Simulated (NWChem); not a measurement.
**SiF4 (charge −1): single-point calculation (part 1 of 3)**

- system: SiF4, charge −1, multiplicity 2
- method: HF/3-21G, UHF (NWChem 7.3.0)

The geometry is that of the parent species in another charge or spin state. The geometry comes from this level: PBE0-D4/def2-TZVP.

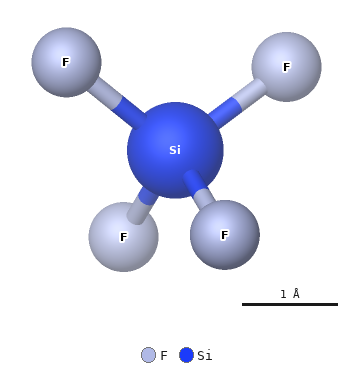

Fig. 1: The structure as given in the input (ball-and-stick view, seen at a tilt). Bond lengths as drawn: F–Si 1.56 Å.

The input
```
start mol
title "F4Si energy"
memory stack 880 mb heap 220 mb global 1100 mb
charge -1

geometry noautosym nocenter noautoz
  F        0.143200      -0.791930       1.338460
  Si       0.000000       0.000000       0.000000
  F       -1.047100       1.144420       0.181750
  F       -0.477230      -0.967810      -1.129040
  F        1.381130       0.615320      -0.391170
end

basis spherical bse
  * library 3-21G
end

scf
  doublet
  uhf
  thresh 1e-08
  maxiter 80
end

task scf
```

Run as:
```bash
nwchem mol.nw > mol.out
```

What the program printed
```
Northwest Computational Chemistry Package (NWChem) 7.3.0
             --------------------------------------------------------

           Job information
           ---------------

    nwchem branch   = 7.3.0
    use scalapack   = T
    input           = mol.nw
    prefix          = mol.
    data base       = ./mol.db
    status          = startup
    nproc           =        1

           Memory information
           ------------------

    heap     =     28835838 doubles =      220.0 Mbytes
    stack    =    115343355 doubles =      880.0 Mbytes
    global   =    144179200 doubles =     1100.0 Mbytes (distinct from heap & stack)
    total    =    288358393 doubles =     2200.0 Mbytes
    verify   = yes
    hardfail = no

           Directory information
           ---------------------

  0 permanent = .
  0 scratch   = .

                                NWChem Input Module
                                -------------------

                                    F4Si energy
                                    -----------

 Scaling coordinates for geometry "geometry" by  1.889725989
 (inverse scale =  0.529177249)

                             Geometry "geometry" -> ""
                             -------------------------

 Output coordinates in angstroms (scale by  1.889725989 to convert to a.u.)

  No.       Tag          Charge          X              Y              Z
 ---- ---------------- ---------- -------------- -------------- --------------
    1 F                    9.0000     0.14320000    -0.79193000     1.33846000
    2 Si                  14.0000     0.00000000     0.00000000     0.00000000
    3 F                    9.0000    -1.04710000     1.14442000     0.18175000
    4 F                    9.0000    -0.47723000    -0.96781000    -1.12904000
    5 F                    9.0000     1.38113000     0.61532000    -0.39117000

      Atomic Mass
      -----------

      F                 18.998400
      Si                27.976930

 Effective nuclear repulsion energy (a.u.)     271.6109591990

            Nuclear Dipole moment (a.u.)
            ----------------------------
        X                 Y               Z
 ---------------- ---------------- ----------------
     0.0000000000    -0.0000000000     0.0000000000

            XYZ format geometry
            -------------------
     5
 geometry
 F                     0.14320000    -0.79193000     1.33846000
 Si                    0.00000000     0.00000000     0.00000000
 F                    -1.04710000     1.14442000     0.18175000
 F                    -0.47723000    -0.96781000    -1.12904000
 F                     1.38113000     0.61532000    -0.39117000

 ==============================================================================
                                internuclear distances
 ------------------------------------------------------------------------------
       center one      |      center two      | atomic units |  angstroms
 ------------------------------------------------------------------------------
    2 Si               |   1 F                |     2.95132  |     1.56177
    3 F                |   2 Si               |     2.95133  |     1.56178
    4 F                |   2 Si               |     2.95132  |     1.56177
    5 F                |   2 Si               |     2.95133  |     1.56178
 ------------------------------------------------------------------------------
                         number of included internuclear distances:          4
 ==============================================================================

 ==============================================================================
                                 internuclear angles
 ------------------------------------------------------------------------------
        center 1       |       center 2       |       center 3       |  degrees
 ------------------------------------------------------------------------------
    1 F                |   2 Si               |   3 F                |   109.47
    1 F                |   2 Si               |   4 F                |   109.47
    1 F                |   2 Si               |   5 F                |   109.47
    3 F                |   2 Si               |   4 F                |   109.47
    3 F                |   2 Si               |   5 F                |   109.47
    4 F                |   2 Si               |   5 F                |   109.47
 ------------------------------------------------------------------------------
                            number of included internuclear angles:          6
 ==============================================================================

 Summary of "ao basis" -> "" (spherical)
 ------------------------------------------------------------------------------
       Tag                 Description            Shells   Functions and Types
 ---------------- ------------------------------  ------  ---------------------
 *                           3-21G                    on all atoms

                      Basis "ao basis" -> "ao basis" (spherical)
                      -----
  [basis functions not shown]

 Summary of "ao basis" -> "ao basis" (spherical)
 ------------------------------------------------------------------------------
       Tag                 Description            Shells   Functions and Types
 ---------------- ------------------------------  ------  ---------------------
 F                           3-21G                   5        9   3s2p
 Si                          3-21G                   7       13   4s3p

                                 NWChem SCF Module
                                 -----------------

                                    F4Si energy

  ao basis        = "ao basis"
  functions       =    49
  atoms           =     5
  alpha electrons =    26
  beta  electrons =    25
  charge          =  -1.00
  wavefunction    = UHF
  input vectors   = atomic
  output vectors  = ./mol.movecs
  use symmetry    = F
  symmetry adapt  = F

 Summary of "ao basis" -> "ao basis" (spherical)
 ------------------------------------------------------------------------------
       Tag                 Description            Shells   Functions and Types
 ---------------- ------------------------------  ------  ---------------------
 F                           3-21G                   5        9   3s2p
 Si                          3-21G                   7       13   4s3p

 Forming initial guess at       0.0s

      Superposition of Atomic Density Guess
      -------------------------------------

 Sum of atomic energies:        -682.76264705

 Renormalizing density from      50.00 to     51

      Non-variational initial energy
      ------------------------------

 Total energy =    -691.574504
 1-e energy   =   -1524.371828
 2-e energy   =     561.186365
 HOMO         =       0.393151
 LUMO         =       0.499645

 Starting SCF solution at       0.1s

 ----------------------------------------------
         Quadratically convergent UHF

 Convergence threshold     :          1.000E-08
 Maximum no. of iterations :           80
 Integral*density screening:          1.000E-10
 ----------------------------------------------

              iter       energy          gnorm     gmax       time
             ----- ------------------- --------- --------- --------
                 1     -683.0518672879  6.48D-01  1.57D-01      0.1
                 2     -683.1050721806  1.45D-01  2.76D-02      0.2
                 3     -683.1067612166  5.65D-03  1.37D-03      0.4
                 4     -683.1067675245  9.17D-06  2.49D-06      0.7
                 5     -683.1067675245  3.90D-10  1.32D-10      1.3

       Final UHF  results
       ------------------

         Total SCF energy =   -683.106767524496
      One electron energy =  -1507.928521105854
      Two electron energy =    553.210794382371
 Nuclear repulsion energy =    271.610959198988

                       Sz =      0.5000
                 Sz(Sz+1) =      0.7500
                      S^2 =      0.7540

        Time for solution =      1.2s

          Final alpha eigenvalues
          -----------------------

              1
    1  -68.2039
    2  -25.9152
    3  -25.9144
    4  -25.9144
    5  -25.9144
    6   -5.9957
    7   -4.0889
    8   -4.0889
    9   -4.0889
   10   -1.4022
   11   -1.3613
   12   -1.3613
   13   -1.3613
   14   -0.5813
   15   -0.4952
   16   -0.4952
   17   -0.4952
   18   -0.4250
   19   -0.4250
   20   -0.4250
   21   -0.4208
   22   -0.4208
   23   -0.3891
   24   -0.3891
   25   -0.3891
   26    0.1528
   27    0.4642
   28    0.4642
   29    0.4642
   30    0.7476
   31    0.8323
   32    0.8323
   33    0.8323
   34    2.3550
   35    2.3550
   36    2.4831

          Final beta eigenvalues
          ----------------------

              1
    1  -68.2000
    2  -25.9078
    3  -25.9070
    4  -25.9070
    5  -25.9070
    6   -5.9876
    7   -4.0863
    8   -4.0863
    9   -4.0863
   10   -1.3801
   11   -1.3386
   12   -1.3386
   13   -1.3386
   14   -0.5643
   15   -0.4815
   16   -0.4815
   17   -0.4815
   18   -0.4181
   19   -0.4181
   20   -0.4071
   21   -0.4071
   22   -0.4071
   23   -0.3872
   24   -0.3872
   25   -0.3872
   26    0.4510
   27    0.5136
   28    0.5136
   29    0.5136
   30    0.7905
   31    0.8589
   32    0.8589
   33    0.8589
   34    2.3631
   35    2.3631
   36    2.4886

                    UHF Final Alpha Molecular Orbital Analysis
                    ------------------------------------------

 Vector   10  Occ=1.000000D+00  E=-1.402229D+00
              MO Center= -2.9D-05, -7.8D-05,  1.9D-05, r^2= 2.4D+00
   Bfn.  Coefficient  Atom+Function         Bfn.  Coefficient  Atom+Function
  ----- ------------  ---------------      ----- ------------  ---------------
     6      0.374032  1 F  s                 28      0.373995  3 F  s
    37      0.374028  4 F  s                 46      0.373984  5 F  s

 Vector   11  Occ=1.000000D+00  E=-1.361266D+00
              MO Center= -1.3D-01, -7.4D-01,  1.1D-01, r^2= 1.9D+00
   Bfn.  Coefficient  Atom+Function         Bfn.  Coefficient  Atom+Function
  ----- ------------  ---------------      ----- ------------  ---------------
     6      0.559413  1 F  s                 37     -0.547662  4 F  s
     1     -0.175221  1 F  s                 32      0.171540  4 F  s
     2      0.165754  1 F  s                 33     -0.162272  4 F  s

 Vector   12  Occ=1.000000D+00  E=-1.361263D+00
              MO Center= -4.2D-01,  1.7D-01,  1.8D-01, r^2= 2.3D+00
   Bfn.  Coefficient  Atom+Function         Bfn.  Coefficient  Atom+Function
  ----- ------------  ---------------      ----- ------------  ---------------
    28      0.551028  3 F  s                  6     -0.411445  1 F  s
    37     -0.352908  4 F  s                 46      0.213393  5 F  s
    23     -0.172594  3 F  s                 24      0.163270  3 F  s

 Vector   13  Occ=1.000000D+00  E=-1.361262D+00
              MO Center=  5.5D-01,  5.6D-01, -2.9D-01, r^2= 1.8D+00
   Bfn.  Coefficient  Atom+Function         Bfn.  Coefficient  Atom+Function
  ----- ------------  ---------------      ----- ------------  ---------------
    46      0.648251  5 F  s                 28     -0.406213  3 F  s
    37     -0.240328  4 F  s                 41     -0.203047  5 F  s
    42      0.192077  5 F  s

 Vector   14  Occ=1.000000D+00  E=-5.813333D-01
              MO Center= -9.7D-06, -2.6D-05,  6.2D-06, r^2= 2.8D+00
   Bfn.  Coefficient  Atom+Function         Bfn.  Coefficient  Atom+Function
  ----- ------------  ---------------      ----- ------------  ---------------
    15      0.381597  2 Si s                 11     -0.217150  2 Si s
    47     -0.200847  5 F  px                 9     -0.194651  1 F  pz
    43     -0.186153  5 F  px                 5     -0.180411  1 F  pz
    30     -0.166427  3 F  py                40      0.164195  4 F  pz
     6     -0.163205  1 F  s                 28     -0.163202  3 F  s

 Vector   15  Occ=1.000000D+00  E=-4.951613D-01
              MO Center= -4.2D-02, -1.9D-01,  1.7D-02, r^2= 2.8D+00
   Bfn.  Coefficient  Atom+Function         Bfn.  Coefficient  Atom+Function
  ----- ------------  ---------------      ----- ------------  ---------------
     8      0.229845  1 F  py                18      0.226161  2 Si pz
     4      0.209472  1 F  py                39     -0.208528  4 F  py
    35     -0.191636  4 F  py                38     -0.173842  4 F  px
    31      0.158235  3 F  pz                34     -0.157747  4 F  px
```

The NWChem run behind this (5 atoms in its input) took 1.9 s of wall time on one thread of AMD EPYC 7B13 (Zen 3). The host was shared with other jobs, which can slow a run.
